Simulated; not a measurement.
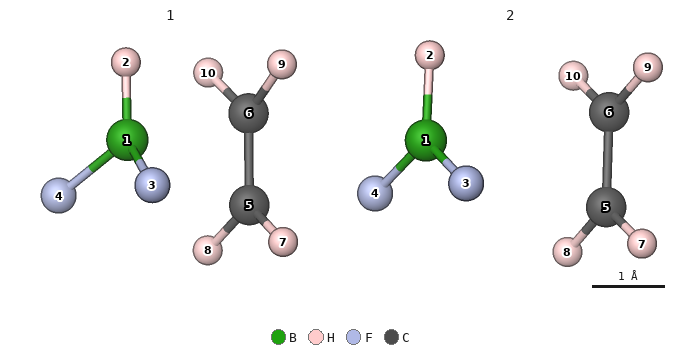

Two geometries of C2H5BF2 (started from a transition state, displaced along its imaginary mode), drawn at one scale. One is the start of a relaxation, the other its converged end. The picture is a ball-and-stick view, seen at a tilt.

Computed with an electronic-structure code, RKS PBE0-D4/def2-TZVP. Settings: force threshold 0.005 eV/Å; at most 200 steps.

> Which of the two is the end point?

Structure 2 is the relaxed one. B1 moves most after the best rigid fit: 0.70 Å. By element the largest moves are B 0.70 Å, H 0.61 Å, F 0.42 Å, C 0.35 Å. Near-neighbour distances that change, for instance: B1–C6 2.085 → 3.121 Å, B1–C5 2.206 → 3.131 Å, B1–H2 1.080 → 1.191 Å, B1–F3 1.415 → 1.317 Å. Among the angles between lasting bonds that change: F3–B1–F4 110.4° → 117.9°, H9–C6–H10 111.1° → 116.7°, C5–C6–H9 124.3° → 121.6°. After 15 accepted moves (17 points after the start) the energy has fallen by 21.9 kcal/mol. The largest force component goes from 4.2 to 0.00069 eV/Å. The line search rejected the trial steps at points 6, 15 of the run, counted from 0. The run took of the order of 2.4 core-minutes on a shared host.
